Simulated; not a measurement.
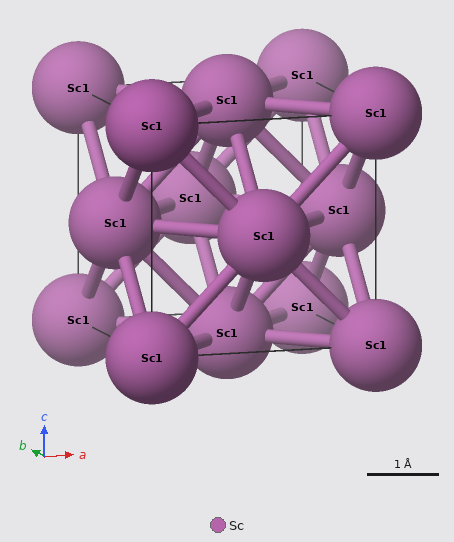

The structure as given in the input (ball-and-stick view of the cell 4 times as large as that of the calculation, set on its symmetry axes, seen slightly off an axis; atoms are numbered from 1 in the order of the input). An atom can appear more than once, as a periodic image. Near neighbours in the periodic cell (some may lie outside the picture): Sc has 12 Sc at 2.37 Å.

# Sc: single-point calculation

The run: single-point calculation of Sc (Fm-3m, 1 atom in the cell). Method and program: DFT, LDA, PAW with the program's default frozen-core files, scalar-relativistic, no spin polarisation.

Its volume is 0.42 times that of the source entry. It belongs to a series of runs on one base structure; here: volume scaled by 0.421, to set the pressure. Figures and captions count atoms from 1; the log counts them from 0 in places.

Input:
```yaml
crystal:
  lattice:
    - [0.0, 1.6762812915, 1.6762812915]
    - [1.6762812915, 0.0, 1.6762812915]
    - [1.6762812915, 1.6762812915, 0.0]
  atoms:
    - { symbol: Sc, position: [0.0, 0.0, 0.0] }
kpoints:
  mp_grid: { grid: [20, 20, 20] }
scf:
  occupations: { method: fermi_dirac, width: 0.05 }
hamiltonian:
  xc: lda
  pseudopotentials: { kind: paw }
output:
  forces: true
  stress: true
  eigenvalues: true
```

Hardware: 1 thread of Arm Neoverse V2, 24 GiB of memory available, shared host.

Launched with:
```bash
dft run input.yaml --threads 1 --pin off --max-ram 3584MiB --backend cpu --events-out ev --progress --plain --runs-dir out
```

Output:
```
Engine: dft, aarch64-unknown-linux-gnu
Pseudopotentials: kind: paw
Pseudopotential: Sc, paw, valence charge 11, recommended cutoff 420 eV (normal), Sc.paw
Functional definition: SPW92
  exchange = slater_x
  correlation = pw_c
Crystal: 1 atoms, lattice volume = 9.420 Å³
Basis set: ecut = 420 eV, 169 PW (Γ)
Bands: 10, of which v1, the nominal top of the filled ones, is band 6 counted from 1 (5 counted from 0)
Symmetry: 48 space group operations
Space group: Fm-3m (ITA 225), of the structure as read, at distance tolerance 2.1e-5 Å
k-points: 256 of 8000
Non-local potential: Sc, projectors of the file, l = 0: 3, l = 1: 2, l = 2: 3, l = 3: 1
PAW form: soft (Blöchl's): semilocal exchange-correlation on the pseudo side does not see the compensation charge
PAW frozen core: Sc, regenerated for the run's functional, and the local potential with it (the file was generated under x = pbe(κ = 0.804, μ = 0.2195149727645171), c = pbe(β = 0.06672455060314922))
PAW one-centre angular grid: Sc, 590 points (default); XC on 64 Gauss nodes
Initial density: superposition of atomic densities (neutral atoms: chi_scale 0, normalization atom), corrected by the library's trained network
Initial wavefunctions: pseudopotential atomic-orbital guess
Functional: x = slater, c = lda
SCF iter   1: F=—  HF=-2085.112910 eV  |F-HF|=—  |Δ(HF+E_count)|=         —  Δρ=4.54e-2  dr2=1.03e-1  ethr=1.77e-3  ⟨swp⟩=4.1  Hψ=12760  notcnv=0
preconditioner: auto → none  [metal: Δε(μ)=0.012 eV  Ē_g=24.694 eV  σ=0.050 eV  W_gap=0.06  n_scr=0 (ndim 8)  ℏωp=36.3 eV  f_vac=0.000  D(μ)=0.83/eV (n_scr^D=14)]
SCF iter   2: F=—  HF=-2085.077345 eV  |F-HF|=—  |Δ(HF+E_count)|=   3.56e-2  Δρ=1.48e-2  dr2=1.17e-2  ethr=9.38e-4  ⟨swp⟩=3.0  Hψ=6971  notcnv=0  defer=35
SCF iter   3: F=—  HF=-2085.079677 eV  |F-HF|=—  |Δ(HF+E_count)|=   2.33e-3  Δρ=3.38e-3  dr2=5.16e-4  ethr=1.06e-4  ⟨swp⟩=2.0  Hψ=3596  notcnv=0  defer=35
SCF iter   4: F=—  HF=-2085.080105 eV  |F-HF|=—  |Δ(HF+E_count)|=   4.28e-4  Δρ=3.81e-4  dr2=5.80e-6  ethr=4.69e-6  ⟨swp⟩=2.8  Hψ=3918  notcnv=0  defer=35
SCF iter   5: F=—  HF=-2085.080108 eV  |F-HF|=—  |Δ(HF+E_count)|=   3.01e-6  Δρ=3.71e-5  dr2=9.54e-8  ethr=5.28e-8  ⟨swp⟩=2.9  Hψ=3829  notcnv=0  defer=35
SCF iter   6: F=-2085.080108 eV  HF=-2085.080108 eV  |F-HF|=0.00e0  |Δ(HF+E_count)|=   2.83e-8  Δρ=1.81e-6  dr2=1.07e-10  ethr=8.67e-10  ⟨swp⟩=2.6  Hψ=9088  notcnv=0
SCF 1 converged in 6 iterations: F = -2085.080108 eV  dr2 = 1.07e-10
  greatest PAW one-centre occupation: 0.998 electrons in one spin orbital (limit 2), on the Sc atom at site 0 (counted from 0), in its partial waves of l = 0
```

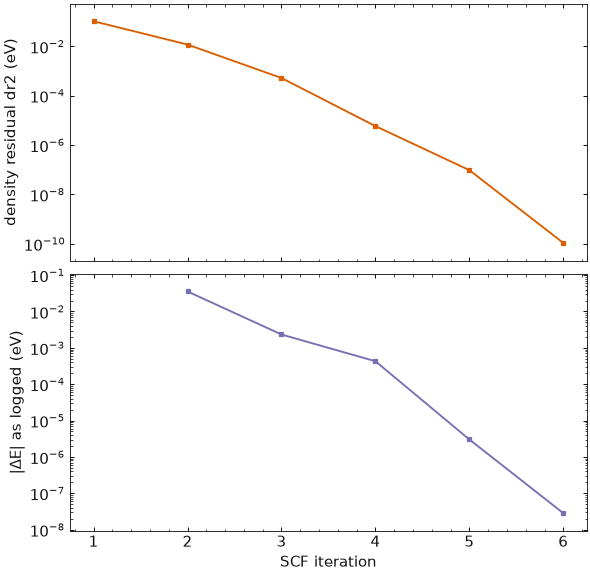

Convergence of the self-consistent field: density residual dr2 and size of the energy change against the SCF iteration. The residual falls at every step.

```
SCF converged after 6 iterations
Free energy (F): -2085.080108 eV
Harris-Foulkes:  -2085.080108 eV  (|F-HF|=0.00e0)
Internal energy: -2085.073360 eV  (E = F + TS)
E sigma→0 (E₀):  -2085.076734 eV
Entropy (-TS):   -0.006748 eV (-6.748 meV/atom)
Fermi energy:    25.843393 eV
--- Per-component energies (eV) ---
  E_band       = 25.166355
  E_kinetic    = 286.586815
  E_local      = -410.737577  (includes V_loc(G=0)·N_el)
  E_nonlocal   = 99.646683
  E_hartree    = 157.760986
  E_xc         = -110.520030
  E_vxc        = -138.328192  (∫ρ·V_xc dr)
  E_paw        = -916.718023  (= ΣΔE_a)
  E_vpaw       = -127.523471  (= ΣTr[D̂ρ^β])
  E_aug_tail   = 0.000011  (compensation charges beyond the density's cutoff)
  E_ewald      = -1191.397148
  E_core_change = 0.304923  (= ΣΔE_core)
  E_smearing   = -0.006748  (= −TS)
  E_closure    = 0.000000  (closes the sum)
  Σ components = -2085.080108   (vs F -2085.080108, Δ=0.00e0)
--- Forces (eV/Å), atoms counted from 1 ---
  atom   1  Sc    -0.00000000     0.00000000     0.00000000
  max |Σ_I F_I| component: 5.55e-32 eV/Å
--- Stress (GPa, compression-positive) ---
      164.168784      -0.000000      -0.000000
        0.000000     164.168784       0.000000
       -0.000000       0.000000     164.168784
  P = ⅓ Tr σ = 164.1688 GPa (1641.688 kbar)
--- Band table (eV; the first three rows and the last of 256) ---
  k-point 0: bands = ["-23.2932", "1.7638", "1.7638", "1.7638", "22.7101", "27.9428", "27.9428", "27.9428", "32.2354", "32.2354"]
  k-point 1: bands = ["-23.2528", "1.6000", "1.7464", "1.7464", "22.8835", "27.8186", "28.0194", "28.0194", "32.1587", "32.1587"]
  k-point 2: bands = ["-23.1340", "1.1346", "1.6965", "1.6965", "23.3499", "27.5223", "28.2238", "28.2238", "31.9720", "31.9720"]
  k-point 255: bands = ["-20.6728", "-2.0791", "-2.0791", "-0.5304", "23.3835", "26.9344", "26.9344", "31.0914", "36.1036", "45.1883"]
```

Summary:

- outcome: converged
- space group (tolerance 0.01 Å): Fm-3m (225)
- electrons treated: 11
- free energy: −2085.0801 eV
- Fermi energy: 25.843 eV
- pressure: 164.17 GPa
- largest force (length of the vector): under 0.001 eV/Å
- wall time: 1.5 s
- peak memory: 0.29 GiB

Notes:

The cell is under a pressure of 164 GPa at this level, so it is not at its equilibrium volume.
